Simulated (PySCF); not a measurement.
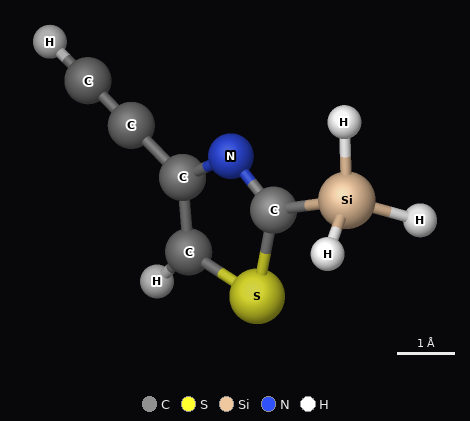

Figure 1. The input geometry (ball-and-stick view, seen at a tilt). Bond lengths as drawn: C–C 1.20 to 1.41 Å, C–H 1.05 to 1.07 Å, C–N 1.28 to 1.36 Å, C–S 1.71 to 1.77 Å, C–Si 1.88 Å and H–Si 1.46 Å.

Run report: C$_{5}$H$_{5}$NSSi, NMR shielding calculation

C$_{5}$H$_{5}$NSSi, SMILES C#Cc1csc([SiH3])n1, computed with GIAO KT2/pcSseg-1 NMR shielding, non-relativistic, IEF-PCM cyclohexane (PySCF 2.14.0).

The geometry comes from this level: GFN2-xTB. Figures and captions count atoms from 1; the log counts them from 0 in places.

The input:
```
{"job": {"xc": "KT2", "basis": "pcSseg-1", "solvent": "cyclohexane", "kind": "nmr", "pop": false}, "charge": 0, "multiplicity": 1}
C      3.532842    -0.845835     0.074176
C      2.417842    -0.446360    -0.120372
C      1.104175     0.017812    -0.339723
C      0.730020     0.840181    -1.371485
S     -0.946188     1.177627    -1.293904
C     -1.040575     0.168944     0.153677
Si    -2.650026    -0.115242     1.083853
N      0.087775    -0.336031     0.491678
H      4.508012    -1.193490     0.241898
H      1.344968     1.248577    -2.147661
H     -3.598805    -0.720573     0.146464
H     -2.346361    -0.989120     2.208934
H     -3.148065     1.193996     1.511925
```

The first line tells a small driver script what to run in PySCF; the rest is the geometry in Å.

Hardware: 1 CPU thread, shared host.

Launch command:
```bash
OMP_NUM_THREADS=1 python <driver script> task.json out
```

Output:
```
coarse grid: 12840 points
cycle   1  E = -945.7970660152  dE =  1.214e+00  |g| = 4.635e-01  |ddm| = 3.875e+00
cycle   2  E = -945.6793397330  dE =  1.177e-01  |g| = 7.867e-01  |ddm| = 1.604e+00
cycle   3  E = -945.8333325982  dE = -1.540e-01  |g| = 2.842e-01  |ddm| = 1.308e+00
cycle   4  E = -945.8532892595  dE = -1.996e-02  |g| = 6.429e-02  |ddm| = 3.436e-01
cycle   5  E = -945.8538645544  dE = -5.753e-04  |g| = 4.367e-02  |ddm| = 8.830e-02
cycle   6  E = -945.8543423212  dE = -4.778e-04  |g| = 1.190e-02  |ddm| = 4.003e-02
cycle   7  E = -945.8543710762  dE = -2.875e-05  |g| = 5.416e-03  |ddm| = 1.497e-02
cycle   8  E = -945.8543788747  dE = -7.799e-06  |g| = 1.599e-03  |ddm| = 6.504e-03
final grid: 117568 points
cycle   9  E = -945.8983240523  dE = -1.985e-04  |g| = 2.326e-02  |ddm| = 1.586e-01
cycle  10  E = -945.8978775946  dE =  4.465e-04  |g| = 4.437e-02  |ddm| = 7.318e-02
cycle  11  E = -945.8983957791  dE = -5.182e-04  |g| = 1.334e-02  |ddm| = 6.364e-02
cycle  12  E = -945.8984385708  dE = -4.279e-05  |g| = 3.865e-03  |ddm| = 1.387e-02
cycle  13  E = -945.8984423214  dE = -3.751e-06  |g| = 1.048e-03  |ddm| = 4.271e-03
cycle  14  E = -945.8984425791  dE = -2.577e-07  |g| = 3.789e-04  |ddm| = 1.227e-03
cycle  15  E = -945.8984426138  dE = -3.470e-08  |g| = 6.880e-05  |ddm| = 4.311e-04
cycle  16  E = -945.8984426147  dE = -8.918e-10  |g| = 4.461e-05  |ddm| = 1.190e-04
cycle  17  E = -945.8984426152  dE = -5.443e-10  |g| = 1.195e-05  |ddm| = 5.326e-05
```

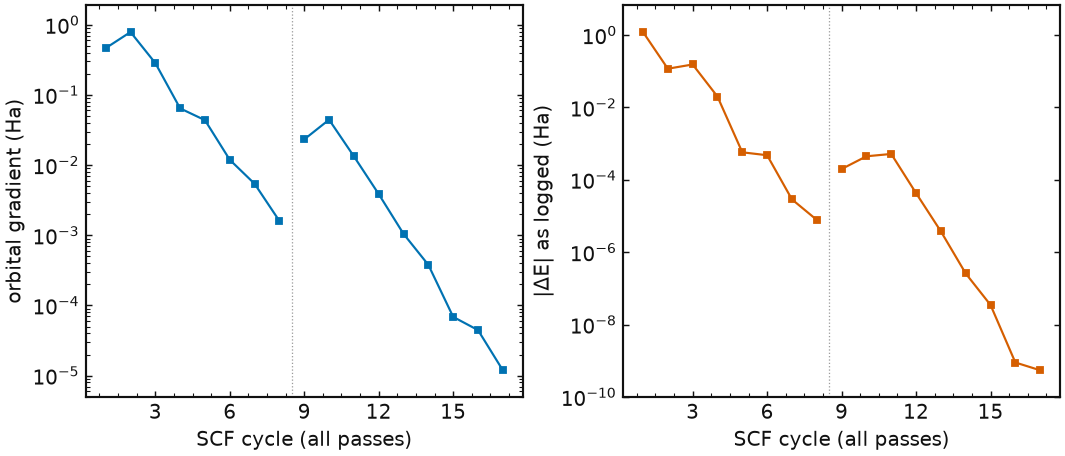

Figure 2. Convergence of the self-consistent field: orbital gradient and size of the energy change against the SCF cycle. The dotted line marks the change from a coarse to the final integration grid. The first 8 cycles use a coarse grid, the final grid takes over at cycle 9, and the field converges after 17 cycles in all.

```
converged SCF energy = -945.8984426152

GIAO shielding tensors (ppm)
atom      isotropic    diamagn.    paramagn.     s11        s22        s33       span
  0 C      107.042     258.893    -151.851     40.908     63.864    216.353    175.445
  1 C      109.787     240.546    -130.758     19.692     20.555    289.115    269.424
  2 C       54.413     260.198    -205.785      1.607     63.720     97.912     96.305
  3 C       54.928     258.317    -203.389    -27.307     53.329    138.764    166.071
  4 S      197.599    1058.858    -861.259    -43.201    275.911    360.086    403.287
  5 C       33.007     258.650    -225.643    -10.752      4.447    105.325    116.077
  6 Si     436.861     883.006    -446.146    407.966    431.692    470.923     62.957
  7 N      -88.912     331.876    -420.788   -347.862   -117.474    198.601    546.463
  8 H       28.584      34.362      -5.777     24.001     24.822     36.930     12.929
  9 H       23.882      31.615      -7.733     21.221     24.240     26.184      4.963
 10 H       26.885      27.917      -1.032     23.365     25.588     31.701      8.335
 11 H       26.927      28.035      -1.108     22.938     26.096     31.746      8.807
 12 H       26.885      27.894      -1.010     23.367     25.585     31.702      8.335
```

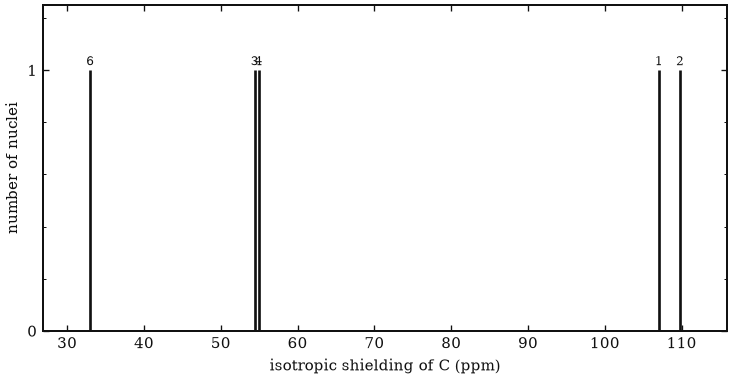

Figure 3. Isotropic shieldings of the carbon nuclei in this fixed geometry, labelled by atom number; shielding grows to the right, so chemical shift grows to the left. The least shielded is C6 (33.0 ppm), the most shielded C2 (109.8 ppm).

Results in brief:

```json
{"quantity": "outcome", "value": "converged"}
{"quantity": "total energy", "value": "−945.898443 hartree"}
{"quantity": "HOMO", "value": "−5.98 eV"}
{"quantity": "LUMO", "value": "−2.24 eV"}
{"quantity": "dipole moment", "value": "1.50 D"}
{"quantity": "isotropic shielding, C", "value": "33.0 to 109.8 ppm"}
{"quantity": "isotropic shielding, S", "value": "197.6 ppm"}
{"quantity": "isotropic shielding, Si", "value": "436.9 ppm"}
{"quantity": "isotropic shielding, N", "value": "−88.9 ppm"}
{"quantity": "isotropic shielding, H", "value": "23.9 to 28.6 ppm"}
{"quantity": "wall time", "value": "25 s"}
{"quantity": "peak memory", "value": "0.74 GiB"}
```

Hardware: one thread of Intel Xeon Platinum 8259CL. The machine was shared with other jobs.
